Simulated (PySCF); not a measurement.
# C$_{2}$H$_{7}$FGe: geometry relaxation

- system: C$_{2}$H$_{7}$FGe, SMILES [CH3][GeH]([CH3])[F]
- method: PBE0-D3(BJ)/def2-SVPD geometry optimisation, gas phase (PySCF 2.14.0)

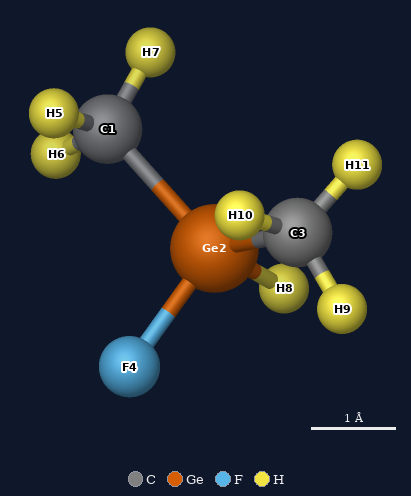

*The input geometry (ball-and-stick view, seen at a tilt; atoms are numbered from 1 in the order of the input). Sticks mark near contacts.*

Bond lengths as drawn: C–Ge 1.97 to 1.98 Å, C–H 1.09 Å, F–Ge 1.77 Å and Ge–H 1.52 Å.

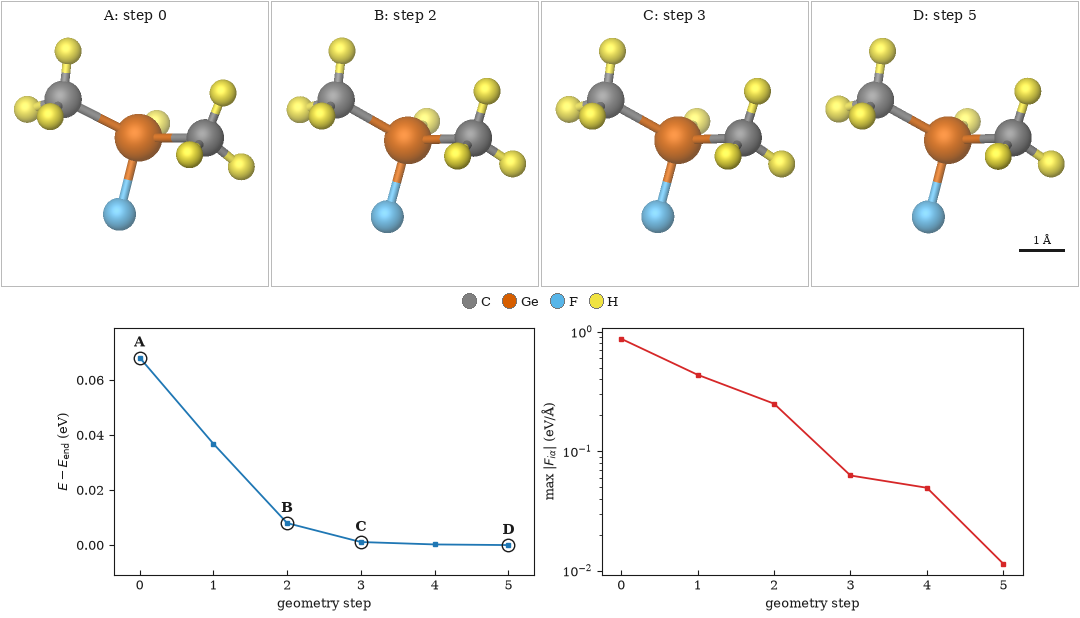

*Frames of the relaxation (ball-and-stick view, seen at a tilt) above the curves, on which the letters mark them (steps are counted from 0).*

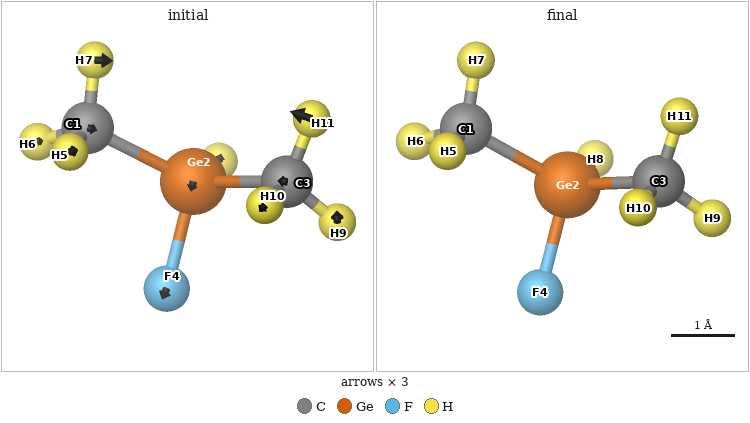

*Before (left) and after (right) the relaxation, at one scale (ball-and-stick view, seen at a tilt). The black arrows give the displacements, magnified 3 times.*

The energy falls by 0.068 eV in 5 geometry steps. The largest force component goes from 0.87 to 0.011 eV/Å. The largest move after the best rigid fit is that of H11, 0.12 Å. Largest moves by element: H 0.12 Å, F 0.07 Å, Ge 0.06 Å, C 0.05 Å. Among the contacts that change: Ge2–C3 1.975 → 1.937 Å, C1–Ge2 1.975 → 1.938 Å, Ge2–H8 1.516 → 1.540 Å, C1–H5 1.087 → 1.099 Å. Among the angles that change: F4–Ge2–H8 100.3° → 104.4°, C1–Ge2–C3 116.8° → 114.4°. (Atoms are counted from 1 in the order of the input.)

The input that produced these results follows, with the program's output.

**The input**
```
{"job": {"xc": "PBE0", "basis": "def2-SVPD", "d3": "d3bj", "grid": 2, "kind": "geom"}, "charge": 0, "multiplicity": 1}
C     -0.653475     1.257859     0.975556
Ge     0.050383    -0.510162     0.447473
C      0.422987    -0.784194    -1.472623
F      1.645206    -0.578065     1.206234
H     -0.031475     2.040159     0.547131
H     -0.640099     1.362333     2.056883
H     -1.672153     1.394068     0.626077
H     -0.623870    -1.683766     1.130791
H      0.968998    -1.711193    -1.624302
H      1.030564     0.036763    -1.845681
H     -0.497067    -0.823804    -2.047539
```

The first line tells a small driver script what to run in PySCF; the rest is the geometry in Å.

Run as:
```bash
OMP_NUM_THREADS=1 python <driver script> task.json out
```

**The program's output**
```
step   0  E = -2256.48358815  max force = 0.017000
step   1  E = -2256.48473996  max force = 0.008491
step   2  E = -2256.48580069  max force = 0.004864
step   3  E = -2256.48605375  max force = 0.001218
step   4  E = -2256.48608592  max force = 0.000961
step   5  E = -2256.48609441  max force = 0.000221
optimisation converged
```

**Trajectory as extended XYZ (Å, eV, eV/Å), 6 frames, from step=0 to step=5**
```
11
Properties=species:S:1:pos:R:3:forces:R:3 step=0 energy=-61402.04596
C    -0.6535    1.2579    0.9756    0.3075  -0.8009  -0.3757
Ge    0.0504   -0.5102    0.4475    0.2841   0.5954  -0.3725
C     0.4230   -0.7842   -1.4726   -0.2438   0.2383   0.8742
F     1.6452   -0.5781    1.2062    0.2549   0.0839   0.0435
H    -0.0315    2.0402    0.5471    0.2403   0.2547  -0.1846
H    -0.6401    1.3623    2.0569    0.0326  -0.0751   0.4104
H    -1.6722    1.3941    0.6261   -0.4511   0.0497  -0.1674
H    -0.6239   -1.6838    1.1308   -0.4000  -0.2868   0.0619
H     0.9690   -1.7112   -1.6243    0.1801  -0.3712   0.0561
H     1.0306    0.0368   -1.8457    0.2083   0.3248  -0.1012
H    -0.4971   -0.8238   -2.0475   -0.4129  -0.0129  -0.2447
11
Properties=species:S:1:pos:R:3:forces:R:3 step=1 energy=-61402.07731
C    -0.7102    1.4633    0.2121   -0.0173   0.2264   0.4366
Ge    0.0183   -0.2707    0.6597   -0.0249  -0.3647  -0.0413
C     0.5881   -1.2710   -0.8902    0.1264   0.1274  -0.3533
F     1.4818    0.0445    1.6180   -0.1930  -0.0004  -0.0766
H    -0.0208    2.0708   -0.3892    0.0538  -0.0909  -0.0125
H    -0.8552    1.9670    1.1814   -0.0580   0.1536  -0.1366
H    -1.6841    1.4185   -0.2944    0.0312  -0.1430  -0.0113
H    -0.9104   -1.1041    1.5777    0.1022   0.1651   0.0044
H     1.0722   -2.2336   -0.6805   -0.0458   0.0518   0.1519
H     1.2972   -0.6364   -1.4461   -0.0004  -0.1066  -0.0167
H    -0.2777   -1.4478   -1.5487    0.0258  -0.0187   0.0554
11
Properties=species:S:1:pos:R:3:forces:R:3 step=2 energy=-61402.10617
C    -0.7129    1.4733    0.2361   -0.0058   0.0984   0.2501
Ge    0.0095   -0.2763    0.6490   -0.0089  -0.0920  -0.1244
C     0.5945   -1.2714   -0.9092    0.0037   0.1523  -0.1375
F     1.4633    0.0379    1.6094    0.0173  -0.0080   0.0179
H    -0.0164    2.0612   -0.3759    0.0163  -0.0453  -0.0489
H    -0.8663    2.0075    1.1861   -0.0136   0.0188  -0.0621
H    -1.6821    1.4084   -0.2762    0.0057  -0.0500  -0.0530
H    -0.9077   -1.0903    1.5800    0.0010   0.0026   0.0204
H     1.0694   -2.2282   -0.6604   -0.0221  -0.0040   0.0983
H     1.3145   -0.6583   -1.4720   -0.0001  -0.0386   0.0185
H    -0.2666   -1.4631   -1.5672    0.0067  -0.0343   0.0207
11
Properties=species:S:1:pos:R:3:forces:R:3 step=3 energy=-61402.11306
C    -0.7143    1.4781    0.2509   -0.0022   0.0170   0.0547
Ge    0.0074   -0.2775    0.6413   -0.0279   0.0626   0.0058
C     0.5939   -1.2626   -0.9192   -0.0221   0.0374  -0.0441
F     1.4637    0.0285    1.6011    0.0420  -0.0232   0.0169
H    -0.0143    2.0499   -0.3730   -0.0077  -0.0070  -0.0274
H    -0.8746    2.0294    1.1877   -0.0016  -0.0122  -0.0049
H    -1.6777    1.3971   -0.2720    0.0066   0.0021  -0.0305
H    -0.9040   -1.0924    1.5768   -0.0037  -0.0323  -0.0036
H     1.0591   -2.2145   -0.6339    0.0004  -0.0121   0.0162
H     1.3236   -0.6654   -1.4836    0.0096  -0.0073   0.0130
H    -0.2635   -1.4698   -1.5763    0.0066  -0.0250   0.0039
11
Properties=species:S:1:pos:R:3:forces:R:3 step=4 energy=-61402.11393
C    -0.7156    1.4815    0.2547    0.0066  -0.0065   0.0034
Ge    0.0074   -0.2750    0.6410   -0.0112   0.0494   0.0124
C     0.5926   -1.2600   -0.9212   -0.0186   0.0095  -0.0004
F     1.4684    0.0222    1.5989    0.0094  -0.0192   0.0002
H    -0.0158    2.0500   -0.3730   -0.0045   0.0011  -0.0063
H    -0.8789    2.0354    1.1888   -0.0016  -0.0063   0.0036
H    -1.6760    1.3968   -0.2737    0.0041   0.0025  -0.0098
H    -0.9016   -1.0974    1.5736    0.0010  -0.0164  -0.0071
H     1.0555   -2.2105   -0.6257    0.0043  -0.0035   0.0004
H     1.3260   -0.6680   -1.4854    0.0073  -0.0007   0.0040
H    -0.2627   -1.4742   -1.5783    0.0030  -0.0099  -0.0002
11
Properties=species:S:1:pos:R:3:forces:R:3 step=5 energy=-61402.11416
C    -0.7159    1.4834    0.2560    0.0064  -0.0017  -0.0094
Ge    0.0074   -0.2724    0.6413   -0.0009   0.0114   0.0043
C     0.5910   -1.2585   -0.9210   -0.0054  -0.0033   0.0059
F     1.4721    0.0175    1.5964   -0.0046  -0.0092  -0.0006
H    -0.0165    2.0518   -0.3724    0.0005   0.0029   0.0051
H    -0.8822    2.0371    1.1895   -0.0030   0.0002   0.0014
H    -1.6743    1.3970   -0.2761    0.0008  -0.0002   0.0011
H    -0.8996   -1.1012    1.5705   -0.0003  -0.0014  -0.0015
H     1.0539   -2.2080   -0.6210    0.0035   0.0015  -0.0023
H     1.3264   -0.6689   -1.4852    0.0015   0.0002  -0.0021
H    -0.2630   -1.4771   -1.5782    0.0015  -0.0003  -0.0020
```

**Summary**

```json
{"quantity": "outcome", "value": "converged"}
{"quantity": "total energy", "value": "−2256.486094 hartree"}
{"quantity": "dipole moment", "value": "2.84 D"}
{"quantity": "point group", "value": "C1"}
{"quantity": "hardware", "value": "1 CPU thread, shared host"}
{"quantity": "wall time", "value": "2 min"}
{"quantity": "peak memory", "value": "0.62 GiB"}
```

Hardware used: one thread of Arm Neoverse N1. The machine was shared with other jobs.
